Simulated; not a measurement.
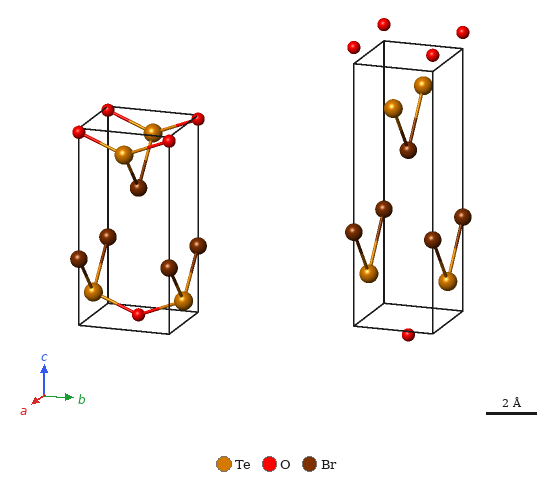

Two geometries of crystalline TeBrO (a generated structure, set up in Pmmn), drawn at one scale. One is the start of a relaxation, the other its converged end. A ball-and-stick model of the cell of the calculation, reduced to other axes, seen slightly off an axis. Lengths and directions refer to the drawn axes.

Method: DFT, PAW plane waves, r2SCAN. Set-up: plane-wave cutoff 500 eV; k-point mesh 7 × 7 × 3; occupations gaussian; smearing width 0.1154 eV; no spin polarisation; cell and atoms relaxed; at most 40 steps.

Question: Which geometry has the lower energy?

Answer: The right one is the relaxed one. The start is a swapped structure. The energy falls by 7.689 eV per cell of the calculation in 23 accepted moves (28 points after the start). Largest force component: 4.9 eV/Å at the start, 0.0054 eV/Å at the end. The pressure goes from 53.96 to 0.00 GPa. The line search rejected the trial steps at points 14, 16 of the run. The SCF was repeated 3 times at an unchanged geometry on a basis and grid sized afresh for the cell, which shifted the energy by 67.0 meV per cell of the calculation at most. The largest moves relative to the cell, 0.90 Å, are those of O atoms. Largest moves by element: O 0.90 Å, Te 0.47 Å, Br 0.24 Å. Cell: a 3.440 → 3.568 Å (+3.7 %), b 3.857 → 3.375 Å (−12.5 %), c 8.238 → 10.974 Å (+33.2 %). Volume +20.9 %. Near-neighbour distances that change, for instance: Te–Te 3.185 → 4.215 Å, O–Te 2.075 → 2.928 Å, Te–Te 3.857 → 3.375 Å, Br–Te 2.516 → 2.846 Å. Bonds break: O–Te (2.07 → 2.93 Å), Te–Te (3.18 → 4.22 Å). Among the angles between lasting bonds that change: Br–Te–Br 86.2° → 77.6°, Te–Br–Te 86.2° → 77.6°, O–Te–Br 165.6° → 158.9°. The space group stays Pmmn (No. 59).

Run time: the run behind this (6 atoms in its input) took 6.9 min on 2 threads of Arm Neoverse V1, with a peak memory of 0.72 GiB. Launch command: `dft run input.yaml --threads 2 --pin off --max-ram 2560MiB --backend cpu --events-out ev --progress --plain --runs-dir out`. The host was shared, and the program was a development build.
